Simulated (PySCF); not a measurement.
# CH2F (SMILES [CH2]F) at ROCCSD(T)/STO-6G

What is the vertical doublet–quartet gap of CH2F at ROCCSD(T)/STO-6G? The job is set up through a Python script.

The results are computed with PySCF 2.14.0.

9 further runs of the same task are left out: 9 set aside as unsound or not needed.

## (1) The molecule

CH2F: 4 atoms, total charge 0, spin state doublet. As SMILES, `[CH2]F`. The shape is that of a PBE0-D4/def2-TZVP optimisation.

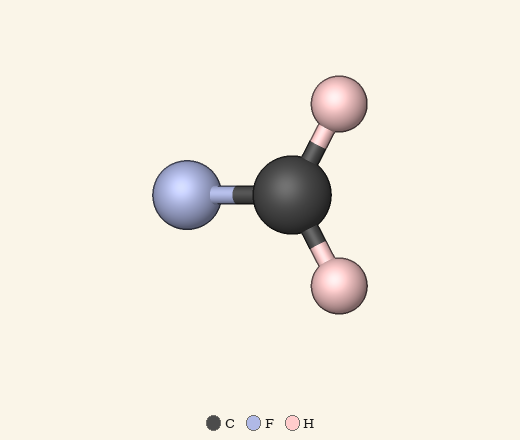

The structure, seen from a chosen angle (carbon dark grey, fluorine light blue, hydrogen pink).

## (2) The energy at ROCCSD(T)/STO-6G

Contents of input.py:

```python
from pyscf import gto, scf, cc

system = gto.M(
    atom=[
    ('C', (-0.030100, -0.057600, -0.131100)),
    ('F', (0.950000, 0.694000, 0.364600)),
    ('H', (-0.946900, 0.472300, -0.352500)),
    ('H', (0.027000, -1.108700, 0.119000)),
],
    basis='sto-6g',
    charge=0,
    spin=1,
    max_memory=1860,
    verbose=4,
)

hf = scf.ROHF(system)
hf.conv_tol = 1e-10
hf.kernel()
if not hf.converged:
    hf = hf.newton().run(hf.mo_coeff, hf.mo_occ)

mycc = cc.CCSD(hf, frozen=2)
mycc.kernel()
e_t = mycc.ccsd_t()
e_final = mycc.e_tot + e_t
print(f'total energy: {e_final:.8f} hartree')
```

On the command line:

```
OMP_NUM_THREADS=1 python input.py
```

Output:

```text
PySCF version 2.14.0

[INPUT] num. atoms = 4
[INPUT] num. electrons = 17
[INPUT] charge = 0
[INPUT] spin (= nelec alpha-beta = 2S) = 1
[INPUT] symmetry False subgroup None
[INPUT] Mole.unit = angstrom
[INPUT] Symbol           X                Y                Z      unit          X                Y                Z       unit  Magmom
[INPUT]  1 C     -0.030100000000  -0.057600000000  -0.131100000000 AA   -0.056880756349  -0.108848224775  -0.247743094930 Bohr   0.0
[INPUT]  2 F      0.950000000000   0.694000000000   0.364600000000 AA    1.795239818337   1.311469930448   0.688994145016 Bohr   0.0
[INPUT]  3 H     -0.946900000000   0.472300000000  -0.352500000000 AA   -1.789381667351   0.892517648632  -0.666128458909 Bohr   0.0
[INPUT]  4 H      0.027000000000  -1.108700000000   0.119000000000 AA    0.051022605363  -2.095139354305   0.224877408823 Bohr   0.0

nuclear repulsion = 32.2861446542475
number of shells = 8
number of NR pGTOs = 72
number of NR cGTOs = 12
basis = sto-6g
ecp = {}

******** <class 'pyscf.scf.rohf.ROHF'> ********
method = ROHF
initial guess = minao
damping factor = 0
level_shift factor = 0
DIIS = <class 'pyscf.scf.diis.CDIIS'>
diis_start_cycle = 1
diis_space = 8
diis_damp = 0
SCF conv_tol = 1e-10
SCF conv_tol_grad = None
SCF max_cycles = 50
direct_scf = True
direct_scf_tol = 1e-13
num. doubly occ = 8  num. singly occ = 1
Set gradient conv threshold to 1e-05
init E= -137.818392459756
  HOMO = 0.0151523173219498  LUMO = 0.414738073335766  gap/eV = 10.87328
cycle= 1 E= -137.789345260845  delta_E= 0.029  |g|= 0.305  |ddm|= 1.67
  HOMO = -0.0414683958235388  LUMO = 0.582865361991595  gap/eV = 16.98899
cycle= 2 E= -137.827444926239  delta_E= -0.0381  |g|= 0.0912  |ddm|= 0.409
  HOMO = -0.00437768930587601  LUMO = 0.618545153871165  gap/eV = 16.95059
cycle= 3 E= -137.832658443002  delta_E= -0.00521  |g|= 0.034  |ddm|= 0.125
  HOMO = -0.0122485727215416  LUMO = 0.620947719939234  gap/eV = 17.23015
cycle= 4 E= -137.833535568885  delta_E= -0.000877  |g|= 0.01  |ddm|= 0.0558
  HOMO = -0.0125949498978172  LUMO = 0.621478899845778  gap/eV = 17.25403
cycle= 5 E= -137.833619732074  delta_E= -8.42e-05  |g|= 0.00159  |ddm|= 0.0201
  HOMO = -0.0132176394563652  LUMO = 0.621390033239324  gap/eV = 17.26855
cycle= 6 E= -137.833621757577  delta_E= -2.03e-06  |g|= 7.96e-05  |ddm|= 0.00352
  HOMO = -0.0132351192096105  LUMO = 0.621375336024882  gap/eV = 17.26863
cycle= 7 E= -137.833621761455  delta_E= -3.88e-09  |g|= 2.31e-05  |ddm|= 0.000126
  HOMO = -0.0132319938804808  LUMO = 0.62137727343767  gap/eV = 17.26860
cycle= 8 E= -137.833621761951  delta_E= -4.96e-10  |g|= 6.61e-06  |ddm|= 5.13e-05
  HOMO = -0.0132325464615768  LUMO = 0.62137700125622  gap/eV = 17.26861
cycle= 9 E= -137.833621761997  delta_E= -4.61e-11  |g|= 2.79e-07  |ddm|= 2.07e-05
  HOMO = -0.0132326281351688  LUMO = 0.62137700764795  gap/eV = 17.26861
Extra cycle  E= -137.833621761997  delta_E= -5.68e-14  |g|= 1.09e-07  |ddm|= 6.47e-07
converged SCF energy = -137.833621761997

WARN: RCCSD method does not support ROHF method. ROHF object is converted to UHF object and UCCSD method is called.

******** <class 'pyscf.cc.uccsd.UCCSD'> ********
CC2 = 0
CCSD nocc = (np.int64(7), np.int64(6)), nmo = (10, 10)
frozen orbitals 2
max_cycle = 50
direct = 0
conv_tol = 1e-07
conv_tol_normt = 1e-06
diis_space = 6
diis_start_cycle = 0
diis_start_energy_diff = 1e+09
Init t2, MP2 energy = -0.0561820291698501
Init E_corr(UCCSD) = -0.05755855426735
cycle = 1  E_corr(UCCSD) = -0.0712404673532336  dE = -0.0136819131  norm(t1,t2) = 0.0575466
cycle = 2  E_corr(UCCSD) = -0.0767267263259122  dE = -0.00548625897  norm(t1,t2) = 0.0245528
cycle = 3  E_corr(UCCSD) = -0.080597562984338  dE = -0.00387083666  norm(t1,t2) = 0.0131856
cycle = 4  E_corr(UCCSD) = -0.080704868559381  dE = -0.000107305575  norm(t1,t2) = 0.00341422
cycle = 5  E_corr(UCCSD) = -0.0806282703056161  dE = 7.65982538e-05  norm(t1,t2) = 0.0015541
cycle = 6  E_corr(UCCSD) = -0.0806454777027626  dE = -1.72073971e-05  norm(t1,t2) = 0.000329039
cycle = 7  E_corr(UCCSD) = -0.0806411168909748  dE = 4.36081179e-06  norm(t1,t2) = 9.89409e-05
cycle = 8  E_corr(UCCSD) = -0.080640336734978  dE = 7.80155997e-07  norm(t1,t2) = 3.15561e-05
cycle = 9  E_corr(UCCSD) = -0.0806394187321251  dE = 9.18002853e-07  norm(t1,t2) = 1.27154e-05
cycle = 10  E_corr(UCCSD) = -0.0806393608770487  dE = 5.78550763e-08  norm(t1,t2) = 4.5686e-06
cycle = 11  E_corr(UCCSD) = -0.0806393293454595  dE = 3.15315892e-08  norm(t1,t2) = 1.69905e-06
cycle = 12  E_corr(UCCSD) = -0.0806392870559026  dE = 4.22895569e-08  norm(t1,t2) = 6.37476e-07
UCCSD converged
E(UCCSD) = -137.914261049053  E_corr = -0.08063928705590262
UCCSD(T) correction = -0.00149680061377221
total energy: -137.91575785 hartree
```

It took 1.4 s on 1 thread of AMD EPYC 7B13 (Zen 3), shared host; peak memory 0.12 GiB.

## (3) The quartet

Contents of run.py:

```python
from pyscf import gto, cc

system = gto.M(
    atom=[
    ('C', (-0.030100, -0.057600, -0.131100)),
    ('F', (0.950000, 0.694000, 0.364600)),
    ('H', (-0.946900, 0.472300, -0.352500)),
    ('H', (0.027000, -1.108700, 0.119000)),
],
    spin=3,
    max_memory=1860,
    charge=0,
    verbose=3,
    basis='sto-6g',
)

hf = system.ROHF()
hf.conv_tol = 1e-10
hf.kernel()
if not hf.converged:
    hf = hf.newton().run(hf.mo_coeff, hf.mo_occ)

mycc = cc.CCSD(hf, frozen=2)
mycc.kernel()
e_t = mycc.ccsd_t()
energy = mycc.e_tot + e_t
print(f'total energy: {energy:.8f} hartree')
```

On the command line:

```
OMP_NUM_THREADS=1 python run.py
```

Output:

```text
converged SCF energy = -137.411997200325

WARN: RCCSD method does not support ROHF method. ROHF object is converted to UHF object and UCCSD method is called.

E(UCCSD) = -137.4618648850764  E_corr = -0.0498676847513931
UCCSD(T) correction = -0.000393786725982847
total energy: -137.46225867 hartree
```

Wall time 1.5 s (1 thread of AMD EPYC 7B13 (Zen 3), shared host); peak memory 0.12 GiB.

## (4) Results

At ROCCSD(T)/STO-6G, 2 core orbitals frozen:

| quantity | value |
| --- | --- |
| doublet: total energy | -137.91576 Eh |
| doublet: dipole moment (Hartree–Fock density) | 0.98 D |
| doublet: correlation energy (2 core orbitals frozen) | -82.1 mEh |
| doublet: (T) correction | -1.50 mEh |
| doublet: ⟨S²⟩ of the reference determinant | 0.750 |
| doublet: T1 diagnostic | 0.018 |
| quartet: total energy | -137.46226 Eh |
| quartet: dipole moment (Hartree–Fock density) | 1.35 D |
| quartet: correlation energy (2 core orbitals frozen) | -50.3 mEh |
| quartet: (T) correction | -0.39 mEh |
| quartet: ⟨S²⟩ of the reference determinant | 3.750 |
| quartet: T1 diagnostic | 0.013 |
| vertical energy of the quartet above the doublet | 12.340 eV |

At this shape the quartet lies 12.34 eV (285 kcal/mol) above the doublet. In a minimal basis such a difference can be off by several eV, whatever the method. Mulliken charges (doublet) of the mean-field density run from -0.14 on F2 to +0.06 on H3. The triples (doublet) make up 1.8 % of the correlation energy. Mulliken charges (quartet) of the mean-field density run from -0.26 on C1 to +0.24 on F2; they depend strongly on the basis. The triples (quartet) make up 0.8 % of the correlation energy.
